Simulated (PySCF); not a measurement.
# C₄H₁₀O₄SSi: what the fields show

Input

```
{"job": {"kind": "nmr", "xc": "PBE0", "basis": "pcSseg-1"}, "charge": 0, "multiplicity": 1}
C     -1.833806    -1.342265    -0.184211
C     -1.014666    -0.350645     0.613527
C      0.401593    -0.798495     0.964967
O      0.700421    -0.977736     2.124239
C      1.334290    -0.921717    -0.158483
Si     2.493346     0.641051    -0.208641
S     -0.815858     1.151119    -0.366729
O      0.143811     2.016493     0.257132
O     -0.660020     0.849863    -1.749621
O     -2.256184     1.855635    -0.165307
H     -1.379902    -1.504499    -1.158471
H     -1.903399    -2.292759     0.342311
H     -2.835389    -0.946893    -0.339268
H     -1.524465    -0.045111     1.527189
H      0.828416    -1.004277    -1.113627
H      1.979013    -1.783456     0.001996
H      2.556620     1.270084     1.101436
H      2.143804     1.483213    -1.341252
H      3.813089     0.049352    -0.499705
H     -2.175862     2.661724     0.349482
```

Command:

```sh
OMP_NUM_THREADS=1 python probes_run.py task.json out
```

Geometry: GFN2-xTB.

Level of theory: PySCF 2.14.0, PBE0/pcSseg-1, SCF density, gas phase, non-relativistic.

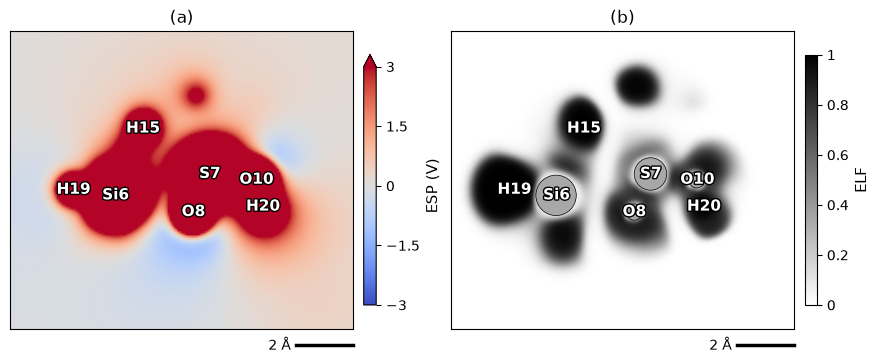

Figure 1. (a) electrostatic potential; (b) ELF on the plane of atoms O8, S7 and O10. Grey discs cover the atomic cores in the ELF map.

Question: Read the bonding off the picture.

Answer: Atoms in the plane: Si, S, O and H.
S–O (1.43 Å): the ELF peaks at about 0.80 between the atoms, as expected for a short, strongly polar bond.
O–H (0.96 Å): the ELF climbs to about 1 towards the hydrogen, as it does in any bond to H; an ordinary covalent bond to hydrogen.
The ELF also peaks beside O8 and O10, away from the bonds: lone-pair regions.
In this plane, outside the dense part of the molecule, the potential is most negative (−1.1 V) near O8.

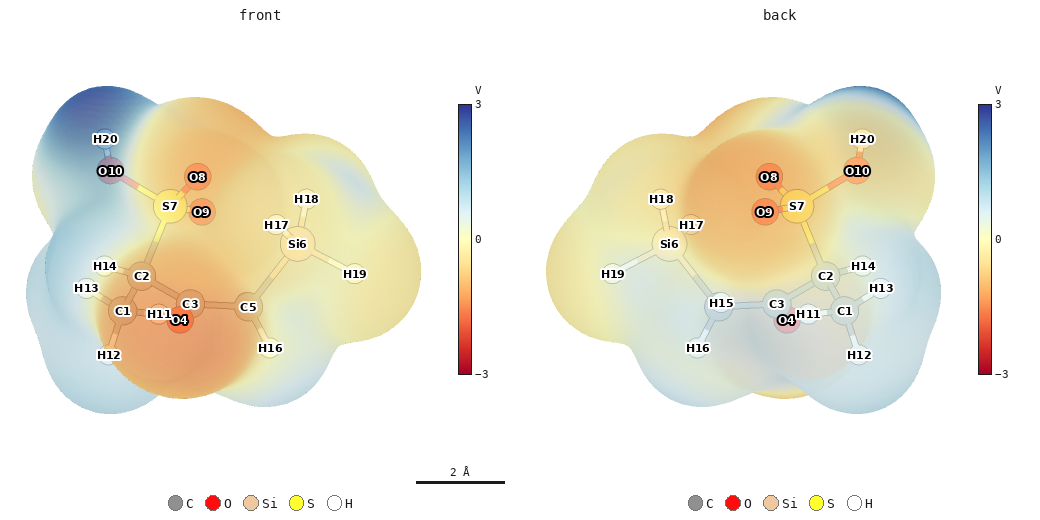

Figure 2. The electrostatic potential painted on the density surface at 0.001 e/bohr³, seen from the front and from behind; red is negative and blue positive.

Question: Which sites attract a positive test charge, and which a negative one?

Answer: A positive charge is drawn to the negative regions and a negative charge to the positive ones. The most negative region (about −1.4 V, or −32 kcal/mol for a unit charge) lies over O4, the most positive (about +2.7 V, or +62 kcal/mol for a unit charge) over H20. O4 is a likely acceptor of a hydrogen bond.

Question: How polar is the molecule by this calculation?

Answer: Its dipole moment is 2.81 D.

Cost: the PBE0/pcSseg-1 NMR shielding run behind this (20 atoms in its input) needed 3.5 min on one thread of Intel Xeon at 2.5 GHz, with a peak memory of 1 GiB. The host was shared, so the time is rough.
